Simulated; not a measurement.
# Metal on semiconductor: Si/AlP/CoSi2, part 5 of 5

Wanted: barrier heights, local density of states and T(E) for Si/AlP/CoSi2. The semiconductor is Si diamond(111), undoped, with its far face capped by hydrogen, and the metal is CoSi2 fluorite(111), with AlP zinc blende(111) between them (whole bilayers). After relaxation the nearest pair at the metal is Si–Al at 2.50 Å, along the normal. The common net has a side of 3.868 Å, which strains the semiconductor by +0.0 %, the layer between by -0.7 % and the metal by +2.1 %, against typed lattice constants near PBE's. The first steps treat the bulk crystals alone.

PBE DFT, plane waves, PAW files (the session's first sound run).

So far. Step 7 (T(E) from the semiconductor into the metal, atomic …): The semiconductor's channels close between -0.45 and +0.20 eV. In the worse lead the potential repeats within 30 meV, which the program flags as too much for a lead, so the lead is short or a field runs through it.

## (9) The first cell with another functional, cutoff 500 eV

This step: r2SCAN DFT, plane waves, PAW files; ballistic transmission by layer matching between semi-infinite leads.

System of this step: Si/AlP/CoSi2. The cell holds 52 atoms: 38 Si, 2 P, 2 Al, 9 Co and 1 H. Its edges and angles: a = 3.868 Å, b = 3.868 Å, c = 93.133 Å, α = 90.0°, β = 90.0°, γ = 120.0°. Regions: left electrode, 20 atoms (20 Si); barrier, 4 atoms (2 P and 2 Al); right electrode, 27 atoms (18 Si and 9 Co). Vacuum lies along c.

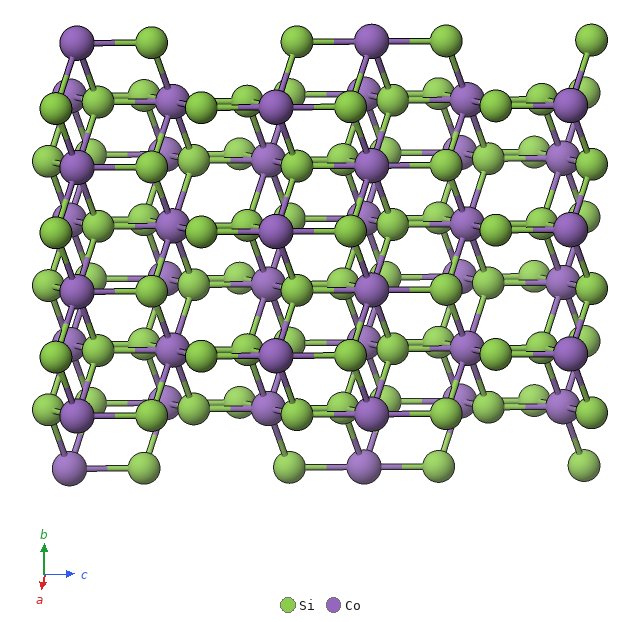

The cell of this step (silicon green, phosphorus blue, aluminium red, cobalt purple, hydrogen orange). Drawn is a stretch of 17 Å of the 65 Å that the atoms span along c, seen along the normal of the bc plane, with neighbouring cells across it.

r2SCAN opens the gap somewhat, so the first cell is run again with it to see how the barriers share the change.

input.yaml

```yaml
crystal:
  lattice:
    - [3.868, 0.0, 0.0]
    - [-1.934, 3.3497862618, 0.0]
    - [0.0, 0.0, 93.1325872189]
  atoms:
    - { symbol: Si, position: [0.66666667, 0.33333333, 0.1664293934] }
    - { symbol: Si, position: [0.0, 0.0, 0.1749066464] }
    - { symbol: Si, position: [0.0, 0.0, 0.2003384054] }
    - { symbol: Si, position: [0.33333333, 0.66666667, 0.2088156583] }
    - { symbol: Si, position: [0.33333333, 0.66666667, 0.2342474173] }
    - { symbol: Si, position: [0.66666667, 0.33333333, 0.2427246703] }
    - { symbol: Si, position: [0.66666667, 0.33333333, 0.2681564292] }
    - { symbol: Si, position: [0.0, 0.0, 0.2766336822] }
    - { symbol: Si, position: [0.0, 0.0, 0.3020654411] }
    - { symbol: Si, position: [0.33333333, 0.66666667, 0.3105426941] }
    - { symbol: Si, position: [0.33333333, 0.66666667, 0.3359744531] }
    - { symbol: Si, position: [0.66666667, 0.33333333, 0.344451706] }
    - { symbol: Si, position: [0.66666667, 0.33333333, 0.369883465] }
    - { symbol: Si, position: [0.0, 0.0, 0.378360718] }
    - { symbol: Si, position: [0.0, 0.0, 0.4037924769] }
    - { symbol: Si, position: [0.33333333, 0.66666667, 0.4122697299] }
    - { symbol: Si, position: [0.33333333, 0.66666667, 0.4377014888] }
    - { symbol: Si, position: [0.66666667, 0.33333333, 0.4461787418] }
    - { symbol: Si, position: [0.66666667, 0.33333333, 0.4715577185] }
    - { symbol: Si, position: [0.0, 0.0, 0.4796315831] }
    - { symbol: P, position: [0.0, 0.0, 0.5041968395] }
    - { symbol: Al, position: [0.33333333, 0.66666667, 0.5129900937] }
    - { symbol: P, position: [0.33333333, 0.66666667, 0.5382930882] }
    - { symbol: Al, position: [0.66666667, 0.33333333, 0.5471635439] }
    - { symbol: Si, position: [0.66666667, 0.33333333, 0.5740571521] }
    - { symbol: Co, position: [0.0, 0.0, 0.5801947011] }
    - { symbol: Si, position: [0.33333333, 0.66666667, 0.5874728002] }
    - { symbol: Si, position: [0.0, 0.0, 0.6044912632] }
    - { symbol: Co, position: [0.33333333, 0.66666667, 0.612369774] }
    - { symbol: Si, position: [0.66666667, 0.33333333, 0.6202482848] }
    - { symbol: Si, position: [0.33333333, 0.66666667, 0.6372667477] }
    - { symbol: Co, position: [0.66666667, 0.33333333, 0.6451452586] }
    - { symbol: Si, position: [0.0, 0.0, 0.6530237694] }
    - { symbol: Si, position: [0.66666667, 0.33333333, 0.6700422323] }
    - { symbol: Co, position: [0.0, 0.0, 0.6779207432] }
    - { symbol: Si, position: [0.33333333, 0.66666667, 0.685799254] }
    - { symbol: Si, position: [0.0, 0.0, 0.7028177169] }
    - { symbol: Co, position: [0.33333333, 0.66666667, 0.7106962277] }
    - { symbol: Si, position: [0.66666667, 0.33333333, 0.7185747386] }
    - { symbol: Si, position: [0.33333333, 0.66666667, 0.7355932015] }
    - { symbol: Co, position: [0.66666667, 0.33333333, 0.7434717123] }
    - { symbol: Si, position: [0.0, 0.0, 0.7513502231] }
    - { symbol: Si, position: [0.66666667, 0.33333333, 0.7683686861] }
    - { symbol: Co, position: [0.0, 0.0, 0.7762471969] }
    - { symbol: Si, position: [0.33333333, 0.66666667, 0.7841257077] }
    - { symbol: Si, position: [0.0, 0.0, 0.8011441707] }
    - { symbol: Co, position: [0.33333333, 0.66666667, 0.8090226815] }
    - { symbol: Si, position: [0.66666667, 0.33333333, 0.8169011923] }
    - { symbol: Si, position: [0.33333333, 0.66666667, 0.8339196552] }
    - { symbol: Co, position: [0.66666667, 0.33333333, 0.8417981661] }
    - { symbol: Si, position: [0.0, 0.0, 0.8496766769] }
    - { symbol: H, position: [0.66666667, 0.33333333, 0.1503233231] }
kpoints:
  mp_grid: { grid: [8, 8, 1] }
scf:
  occupations: { method: fermi_dirac, width: 0.1 }
  max_iter: 150
hamiltonian:
  xc: r2scan
efield:
  axis: 3
  dipole_correction: true
output:
  transmission:
    kmesh: [12, 12]
    e_range: [-2.5, 2.5]
    de: 0.05
    leads: [[8, 10], [37, 40]]
  dos: { projected: true, e_range: [-6, 5], de: 0.05 }
  write_potential: true
  write_density: true
  volumetric_format: npy
```

Launch:

```sh
$ dft run input.yaml --threads 8 --pin off --max-ram 24576MiB --backend cpu --events-out ev --progress --plain --runs-dir out
```

Numbers of over 12 decimals in the logs are rounded to 6 here.

The program printed:

```text
[...]
Crystal: 52 atoms, lattice volume = 1206.716 Å³
Basis set: ecut = 500 eV, 30429 PW (Γ), exchange–correlation on 120×120×2880 points (64 copies of the dense FFT grid, shifted against one another)
Bands: 213, of which v1, the nominal top of the filled ones, is band 161 counted from 1 (160 counted from 0)
Symmetry: 6 space group operations
[...]
k-points: 10 of 64 (time reversal used)
[...]
SCF iter   1: F=—  HF=-73093.706827 eV  |F-HF|=—  |Δ(HF+E_count)|=         —  Δρ=1.25e-2  dr2=1.91e1  dr2_τ=6.79e-1  ethr=1.77e-3  p=-0.062 e·Å  D=-9.24e-3 V/Å  ΔV_dip=0.86 eV  dr2_dipole=8.42e0  V_vac-E_F(+/−)=4.78/3.92 eV  ⟨swp⟩=9.0  Hψ=11748  notcnv=0  defer=124
[...]
SCF iter  19: F=-73094.344827 eV  HF=-73094.344827 eV  |F-HF|=6.11e-8  |Δ(HF+E_count)|=   3.21e-8  Δρ=7.03e-7  dr2=7.16e-8  dr2_τ=2.17e-10  ethr=3.11e-11  p=-0.065 e·Å  D=-9.79e-3 V/Å  ΔV_dip=0.91 eV  dr2_dipole=4.44e-10  V_vac-E_F(+/−)=5.11/4.20 eV  ⟨swp⟩=18.6  Hψ=10648  notcnv=0
SCF 1 converged in 19 iterations: F = -73094.344827 eV  dr2 = 7.16e-8
[...]
transmission: 120 of 1140 steps passed
transmission: 230 of 1140 steps passed
[...]
transmission: 1140 of 1140 steps passed
[...]
SCF converged after 19 iterations
Free energy (F): -73094.344827 eV
[...]
Internal energy: -73093.968322 eV  (E = F + TS)
E sigma→0 (E₀):  -73094.156574 eV
Entropy (-TS):   -0.376505 eV (-7.240 meV/atom)
Fermi energy:    4.949783 eV
Dipole field:    D = -0.009777 V/Å  (p = -0.065201 e·Å, saw-weighted, corrected)
Work function:   Φ+ = 5.1114 eV   Φ− = 4.2008 eV
[...]
--- Band table (eV; the first three rows and the last of 10) ---
  k-point 0: bands = [... 157 lower, 6.1883, 6.1978, 6.1978, 6.2838, 6.3652, 6.4173, 6.5739, 6.6820, ... 48 higher]
  k-point 1: bands = [... 157 lower, 5.9899, 6.0434, 6.1080, 6.2178, 6.4069, 6.4967, 6.5419, 6.5582, ... 48 higher]
  k-point 2: bands = [... 157 lower, 4.8436, 4.9377, 5.1637, 5.4920, 5.4929, 5.5764, 5.7463, 5.7974, ... 48 higher]
  k-point 9: bands = [... 157 lower, 4.1195, 4.2273, 4.3410, 4.4321, 4.4387, 4.4663, 4.4797, 4.9938, ... 48 higher]
--- Transmission ---
  basis      : 139 plane waves across, 60 finite elements along
  points     : 19, standing for a mesh of 12 x 12
[...]
channels       : 0.000000e0 a spin
[...]
slowest decay  : 0.1039 /Å at (0.4167, 0.0000)
[...]
channels       : 1.270833e0 a spin
[...]
slowest decay  : 0.0937 /Å at (0.4167, 0.0833)
  junction   : crystal 0 to crystal 1, 29.71 to 64.66 Å
    transmission   : 0.000000e0 a spin
[...]
```

The job ended after 5.9 min (8 threads of Arm Neoverse V2, shared host; peak memory 13 GiB; 44 min of CPU time).

This step gave:

| Property | Result |
| --- | --- |
| free energy | -73094.3448 eV |
| Fermi energy | 4.950 eV |
| potential step in the lower lead | 30.5 meV |
| potential step in the upper lead | 11 meV |
| work function, upper face | 5.111 eV |
| work function, lower face | 4.201 eV |
| dipole moment | -0.06520 e·Å |
| dipole field | -0.009777 V/Å |

One spin. The transmission, zone mean by energy, zero at the Fermi level:

| energy (eV) | transmission, zone mean |
| --- | --- |
| -2.5000 | 0.337 |
| -2.2500 | 0.0994 |
| -2.0000 | 0.0610 |
| -1.7500 | 0.0259 |
| -1.5000 | 0.0128 |
| -1.2500 | 0.00239 |
| -1.0000 | 0.00119 |
| -0.7500 | 3.3e-4 |
| -0.5000 | 0 |
| -0.2500 | 0 |
| 0.0000 | 0 |
| 0.2500 | 0 |
| 0.5000 | 0.00455 |
| 0.7500 | 0.00421 |
| 1.0000 | 0.00971 |
| 1.2500 | 0.0115 |
| 1.5000 | 0.00613 |
| 1.7500 | 0.122 |
| 2.0000 | 0.272 |
| 2.2500 | 0.376 |
| 2.5000 | 0.593 |

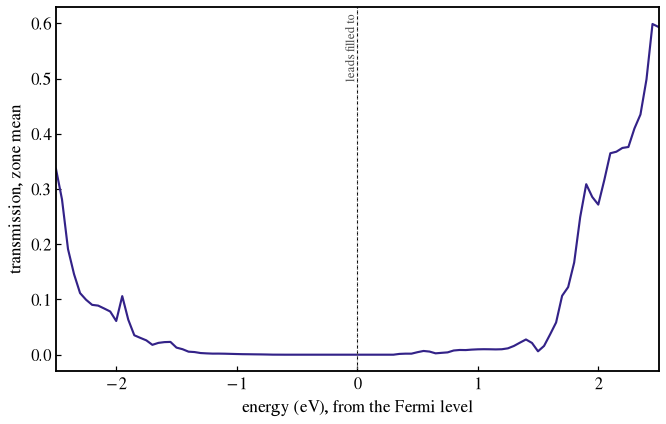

Transmission, zone mean against energy.

One spin. The open channels, zone mean by energy, zero at the Fermi level:

| energy (eV) | lower lead | upper lead |
| --- | --- | --- |
| -2.5000 | 1.59 | 1.15 |
| -2.2500 | 1.51 | 1.35 |
| -2.0000 | 1.34 | 1.53 |
| -1.7500 | 0.938 | 1.58 |
| -1.5000 | 0.604 | 1.53 |
| -1.2500 | 0.354 | 1.72 |
| -1.0000 | 0.312 | 1.47 |
| -0.7500 | 0.146 | 1.84 |
| -0.5000 | 0 | 1.79 |
| -0.2500 | 0 | 1.56 |
| 0.0000 | 0 | 1.27 |
| 0.2500 | 0.0417 | 1.06 |
| 0.5000 | 0.292 | 0.979 |
| 0.7500 | 0.5 | 0.896 |
| 1.0000 | 0.75 | 0.611 |
| 1.2500 | 1.07 | 0.556 |
| 1.5000 | 1.40 | 0.389 |
| 1.7500 | 1.99 | 0.590 |
| 2.0000 | 2.15 | 0.882 |
| 2.2500 | 2.33 | 1.22 |
| 2.5000 | 1.78 | 1.59 |

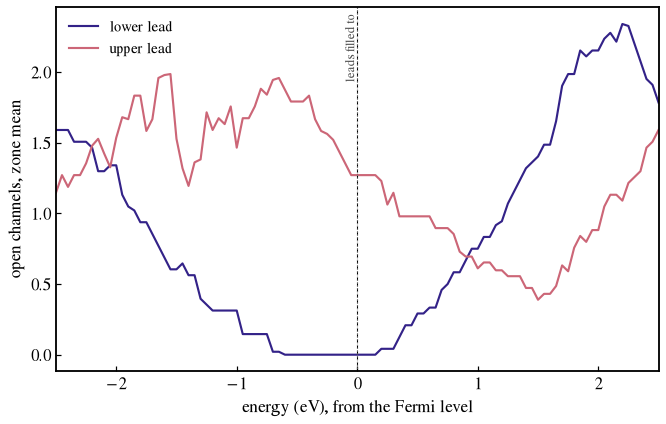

Open channels, zone mean against energy.

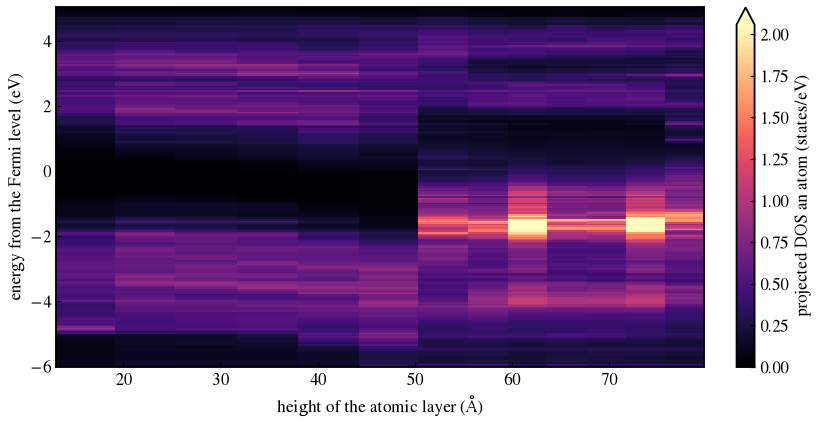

Projected DOS an atom over height of the atomic layer and energy from the Fermi level. Layers: H Si Si Si Si Si Si Si Si Si Si Si Si Si Si Si Si Si Si Si Si P Al P Al Si Co Si Si Co Si Si Co Si Si Co Si Si Co Si Si Co Si Si Co Si Si Co Si Si Co Si; projections on atoms miss part of the total, and the computed bands can run out at the top of the range; a column is the mean of 4 neighbouring layers, the last of those left over.

The semiconductor's channels close between -0.65 and +0.20 eV. In the worse lead the potential repeats within 30 meV, which the program flags as too much for a lead, so the lead is short or a field runs through it.

## (10) Results

```json
{
 "valence edge of the semiconductor lead against the Fermi level, 4 planes": "-0.45 eV",
 "conduction edge of the semiconductor lead against the Fermi level, 4 planes": "+0.20 eV",
 "valence edge of the semiconductor lead against the Fermi level, 6 planes": "-0.45 eV",
 "conduction edge of the semiconductor lead against the Fermi level, 6 planes": "+0.20 eV",
 "valence edge of the semiconductor lead against the Fermi level, 8 planes": "-0.45 eV",
 "conduction edge of the semiconductor lead against the Fermi level, 8 planes": "+0.20 eV",
 "valence edge of the semiconductor lead against the Fermi level, r2SCAN": "-0.65 eV",
 "conduction edge of the semiconductor lead against the Fermi level, r2SCAN": "+0.20 eV"
}
```

**Reading.** The metal's Fermi level lies in the gap of the semiconductor, 0.20 eV under the first conduction channel and 0.45 eV over the last valence one, as read in the lead, away from the contact; bands can bend on the way there. The edges are read from the typed mesh and energy grid, to 0.05 eV at best; the semiconductor's potential still steps by 29 meV a period, so they depend on where the lead is cut. Adding 4 atomic planes to the layer under the metal moves the conduction edge by +0.00 eV, about one grid step or less. r2SCAN moves the edges to -0.65 and +0.20 eV, 0.85 eV apart on the grid against 0.65 eV. The semiconductor is undoped and only a few nanometres thick, with its far face capped by hydrogen. A semilocal functional narrows gaps, and the two barriers add up to the gap, so their sum is too small. No spin-orbit coupling, phonons, disorder or image charges enter; the interfaces are ordered, one cell wide and lattice-matched by strain. Semilocal gaps are too small, which can bring a band edge of the barrier nearer to the Fermi level than it is.

[Logs are printed without paths, hosts, clocks, repeated set-up lines and the standing remarks that a program may print on its own settings, such as how far it seeks lower states.]

[Hosts, paths, dates, database ids (printed as entryN), source tags and the programs' standing remarks are cut or masked in the printed files.]
